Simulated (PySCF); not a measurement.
## NMR shielding calculation, with input and output: C$_{9}$H$_{12}$

System: C$_{9}$H$_{12}$.
Method: GIAO PBE0/pcSseg-1 NMR shielding, non-relativistic, gas phase (PySCF 2.14.0).

The geometry comes from this level: GFN2-xTB. Figures and captions count atoms from 1; the log counts them from 0 in places.

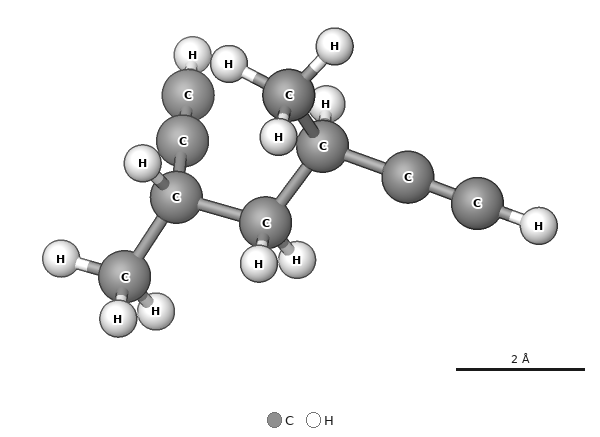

**Figure 1.** The structure as given in the input (ball-and-stick view, seen at a tilt).

### Input file
```
{"job": {"xc": "PBE0", "basis": "pcSseg-1", "kind": "nmr", "pop": true}, "charge": 0, "multiplicity": 1}
C      3.306156     0.840091    -1.472342
C      2.333504     0.668116    -0.796998
C      1.156452     0.424557     0.019919
C      1.554005    -0.385028     1.257628
C      0.095254    -0.284248    -0.836427
C     -1.257512    -0.450120    -0.128193
C     -2.271873    -1.121110    -1.059274
C     -1.769145     0.839264     0.302878
C     -2.191993     1.906399     0.641216
H      4.158358     1.006428    -2.060993
H      0.755090     1.393964     0.341565
H      2.383509     0.099346     1.768488
H      0.721799    -0.457306     1.953587
H      1.866906    -1.387618     0.971718
H     -0.056002     0.296658    -1.750264
H      0.467896    -1.270568    -1.124835
H     -1.127871    -1.081899     0.758666
H     -3.226352    -1.248532    -0.552935
H     -1.908632    -2.098603    -1.369883
H     -2.432478    -0.511456    -1.946165
H     -2.565992     2.838607     0.943828
```

The first line tells a small driver script what to run in PySCF; the rest is the geometry in Å.

Hardware: 1 CPU thread, shared host.

Launch command:
```bash
OMP_NUM_THREADS=1 python <driver script> task.json out
```

### What the program printed
```
coarse grid: 17216 points
cycle   1  E = -349.4375930915  dE =  1.086e+00  |g| = 5.124e-01  |ddm| = 4.263e+00
cycle   2  E = -349.4536500795  dE = -1.606e-02  |g| = 4.550e-01  |ddm| = 1.161e+00
cycle   3  E = -349.5074460539  dE = -5.380e-02  |g| = 3.456e-02  |ddm| = 4.633e-01
cycle   4  E = -349.5076539657  dE = -2.079e-04  |g| = 1.711e-02  |ddm| = 4.220e-02
cycle   5  E = -349.5077173363  dE = -6.337e-05  |g| = 5.991e-03  |ddm| = 1.997e-02
cycle   6  E = -349.5077230928  dE = -5.757e-06  |g| = 3.420e-03  |ddm| = 6.690e-03
cycle   7  E = -349.5077259989  dE = -2.906e-06  |g| = 2.596e-04  |ddm| = 2.493e-03
final grid: 165336 points
cycle   8  E = -349.5665221734  dE = -6.326e-05  |g| = 8.485e-03  |ddm| = 6.927e-02
cycle   9  E = -349.5665179703  dE =  4.203e-06  |g| = 9.429e-03  |ddm| = 1.740e-02
cycle  10  E = -349.5665399388  dE = -2.197e-05  |g| = 2.391e-03  |ddm| = 9.549e-03
cycle  11  E = -349.5665413392  dE = -1.400e-06  |g| = 4.185e-04  |ddm| = 1.941e-03
cycle  12  E = -349.5665413779  dE = -3.863e-08  |g| = 1.279e-04  |ddm| = 4.871e-04
cycle  13  E = -349.5665413820  dE = -4.099e-09  |g| = 2.034e-05  |ddm| = 1.557e-04
cycle  14  E = -349.5665413820  dE = -8.083e-11  |g| = 9.035e-06  |ddm| = 2.504e-05
```

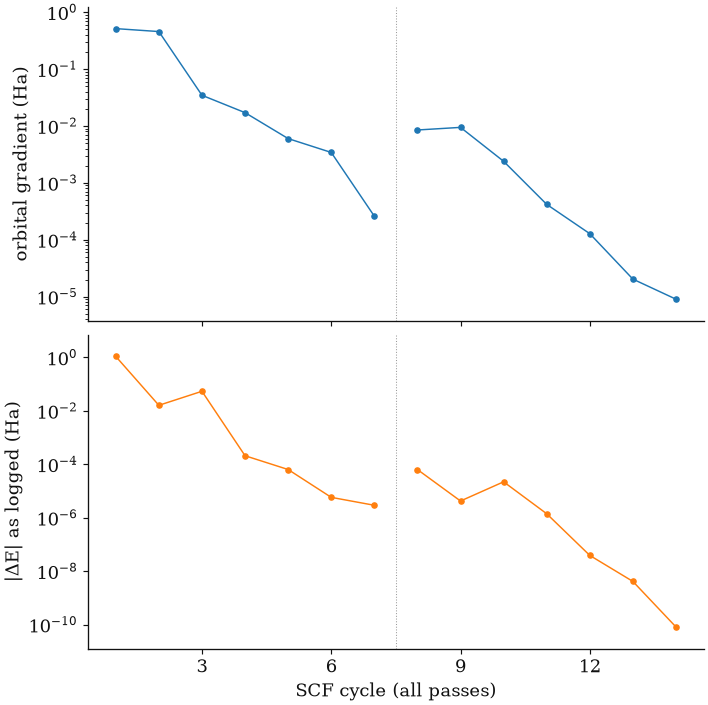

**Figure 2.** Convergence of the self-consistent field: orbital gradient and size of the energy change against the SCF cycle. The dotted line marks the change from a coarse to the final integration grid. The first 7 cycles use a coarse grid, the final grid takes over at cycle 8, and the field converges after 14 cycles in all.

```
converged SCF energy = -349.5665413820

GIAO shielding tensors (ppm)
atom      isotropic    diamagn.    paramagn.     s11        s22        s33       span
  0 C      112.440     258.151    -145.711     41.886     46.876    248.559    206.673
  1 C       92.047     259.866    -167.819    -17.580     -5.730    299.451    317.031
  2 C      161.498     242.125     -80.627    151.871    159.880    172.741     20.870
  3 C      165.781     246.367     -80.586    152.203    159.088    186.053     33.851
  4 C      138.665     248.376    -109.711    118.867    134.959    162.168     43.301
  5 C      161.461     240.882     -79.421    148.566    163.723    172.093     23.527
  6 C      162.510     243.674     -81.164    146.300    153.850    187.379     41.079
  7 C       94.935     265.536    -170.601     -8.246     -4.329    297.380    305.627
  8 C      109.701     257.661    -147.960     38.777     42.060    248.265    209.488
  9 H       30.249      34.409      -4.160     24.976     25.012     40.760     15.784
 10 H       28.717      29.367      -0.649     24.008     28.637     33.506      9.498
 11 H       30.250      28.373       1.877     25.924     27.837     36.988     11.064
 12 H       30.386      30.274       0.111     25.009     30.134     36.014     11.006
 13 H       30.915      29.566       1.350     27.612     28.695     36.440      8.828
 14 H       29.956      31.883      -1.927     25.256     31.178     33.433      8.177
 15 H       30.343      32.370      -2.028     26.076     31.074     33.878      7.802
 16 H       29.301      29.908      -0.607     25.675     28.600     33.626      7.951
 17 H       30.121      26.747       3.374     25.604     27.677     37.082     11.478
 18 H       30.660      28.280       2.380     25.909     28.565     37.507     11.597
 19 H       30.503      28.245       2.258     27.033     28.713     35.764      8.731
 20 H       30.156      34.322      -4.166     24.644     25.141     40.684     16.040
```

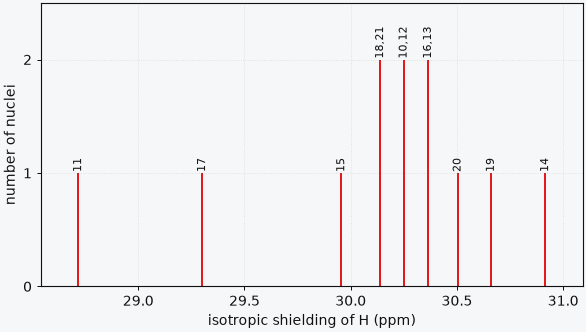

**Figure 3.** Isotropic shieldings of the hydrogen nuclei in this fixed geometry, labelled by atom number; shielding grows to the right, so chemical shift grows to the left. The least shielded is H11 (28.7 ppm), the most shielded H14 (30.9 ppm).

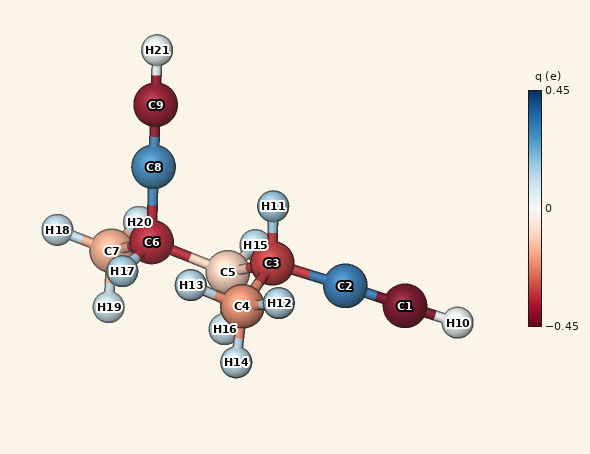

**Figure 4.** Mulliken charges, as the colour of each atom (ball-and-stick view, seen at a tilt; atoms are numbered from 1 in the order of the input). By element: C −0.43 to +0.33 and H +0.03 to +0.17 e.

### Summary

| quantity | value |
| --- | --- |
| outcome | converged |
| total energy | −349.566541 hartree |
| HOMO | −7.53 eV |
| LUMO | 0.96 eV |
| dipole moment | 0.85 D |
| isotropic shielding, C | 92.0 to 165.8 ppm |
| isotropic shielding, H | 28.7 to 30.9 ppm |
| wall time | 32 s |
| peak memory | 1.1 GiB |

Hardware used: one thread of Arm Neoverse V2. The machine was shared with other jobs.
